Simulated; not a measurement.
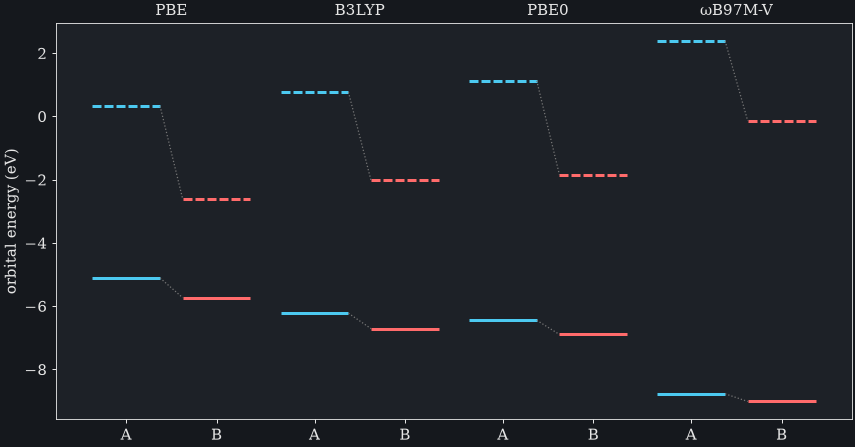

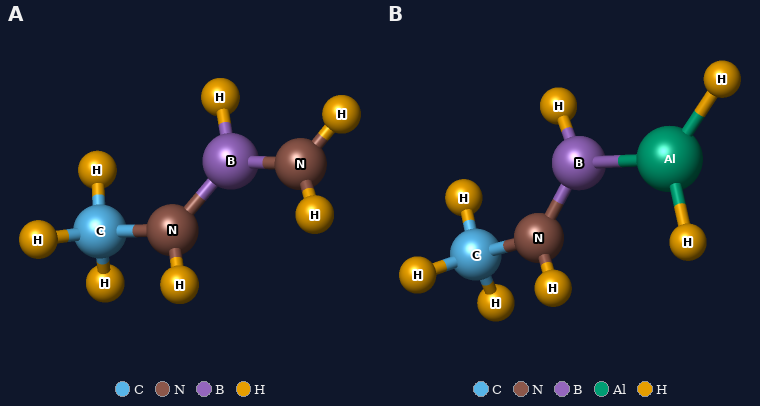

One change: A, CH₇BN₂ (SMILES CNBN), becomes B, CH₇AlBN (SMILES CN[BH][AlH2]). NH₂ on B is replaced by AlH₂. HOMO (solid) and LUMO (dashed) computed in def2-TZVPP at PBE0-D4/def2-TZVP geometries, both minima by their frequencies, gas phase. Empty levels above zero depend strongly on the basis.

What does the change do to HOMO and LUMO?

Answer. PBE: the HOMO falls by 0.62 eV, the LUMO falls by 2.94 eV, and the separation goes from 5.44 to 3.12 eV. B3LYP: the HOMO falls by 0.49 eV, the LUMO falls by 2.80 eV, and the separation goes from 6.99 to 4.69 eV. PBE0: the HOMO falls by 0.45 eV, the LUMO falls by 2.96 eV, and the separation goes from 7.57 to 5.06 eV. ωB97M-V: the HOMO falls by 0.24 eV, the LUMO falls by 2.53 eV, and the separation goes from 11.16 to 8.87 eV.

Do the functionals agree on the effect?

Answer. They agree on the direction for both levels; the HOMO shift lies between −0.62 and −0.24 eV and the LUMO shift between −2.96 and −2.53 eV, while the separations themselves differ by up to 5.7 eV between functionals.

Caveats: one conformer of each flexible molecule.
